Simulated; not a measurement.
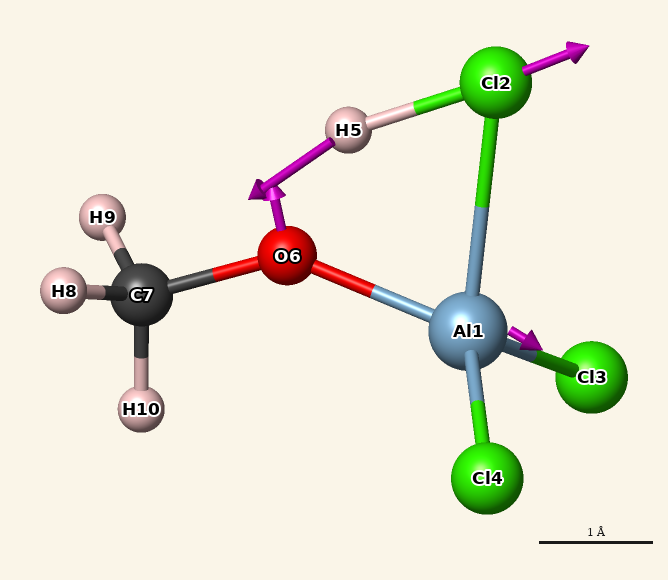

Arrows show the forces on the atoms, 0.8 Å of arrow for 1 eV/Å; forces under a tenth of the largest aren't drawn. Level of theory: PBE0-D4/def2-SVP.

On which atom is the force largest, and how large is it?

Answer. On H5: 1.23 eV/Å.

Along which bond is the force strongest?

Answer. Cl2–H5, now 1.460 Å: the forces push its atoms apart, so a first step downhill lengthens it.

List the force components in the frame of the picture (x right, y up, z towards the viewer), in eV/Å.

```tsv
atom	Fx	Fy	Fz
Al1	0.37	−0.22	0.04
Cl2	0.73	0.29	0.28
Cl3	0.00	0.00	0.00
Cl4	0.00	0.00	0.00
H5	−0.94	−0.65	−0.44
O6	−0.13	0.58	0.12
C7	−0.02	0.01	0.01
H8	0.00	0.00	0.00
H9	0.00	0.00	0.00
H10	0.00	−0.01	0.00
```

The PBE0-D4/def2-SVP run behind this (10 atoms in its input) took 46 s of wall time on 8 threads of Arm Neoverse V1. The host was shared, and the program was a development build.
